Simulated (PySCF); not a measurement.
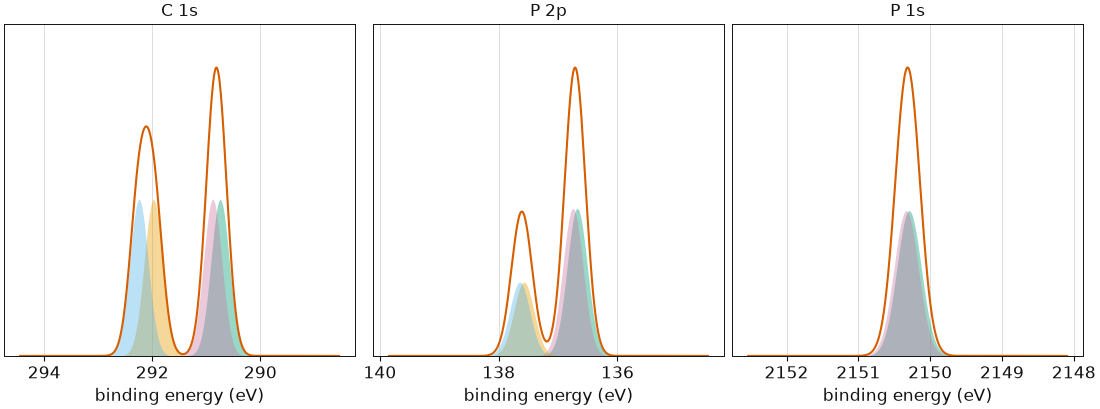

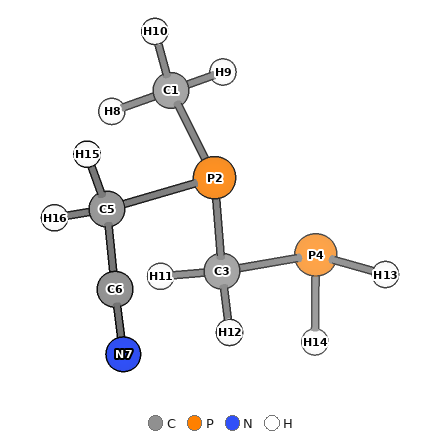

Simulated XPS of C₄H₉NP₂, SMILES CP(CP)CC#N. Vertical core-electron binding energies by ΔSCF (SCAN, pcX-2 on the ionised atom, pcseg-1 elsewhere, spin-free X2C; PySCF 2.14.0, at a PBE0-D3(BJ)/def2-SVP geometry (no frequency check)), gas phase, against the vacuum level. One atom of each kind was ionised; within a panel, areas follow the number of like atoms and 2j + 1 (2p levels are split by first-order spin-orbit coupling, an approximation), each panel is scaled alone, Gaussians of 0.4 eV full width. Only the regions named are shown. Lines closer than the width merge in the curve.

Question: Which atoms give which peak?

Answer:
```csv
level,atoms,binding energy (eV)
C 1s,C6,292.2
C 1s,C5,292.0
C 1s,C1,290.9
C 1s,C3,290.7
P 2p1/2,P4,137.6
P 2p1/2,P2,137.6
P 2p3/2,P4,136.8
P 2p3/2,P2,136.7
P 1s,P4,2150.3
P 1s,P2,2150.3
```

Question: How large is the chemical shift across the C 1s region?

Answer: 1.5 eV, from C3 at 290.7 eV to C6 at 292.2 eV.

Note: one conformer of a flexible molecule.

Time and hardware: the PySCF run behind this (16 atoms in its input) took 2 min of wall time on one thread of Arm Neoverse V1, with a peak memory of 0.69 GiB. The host was shared with other jobs.
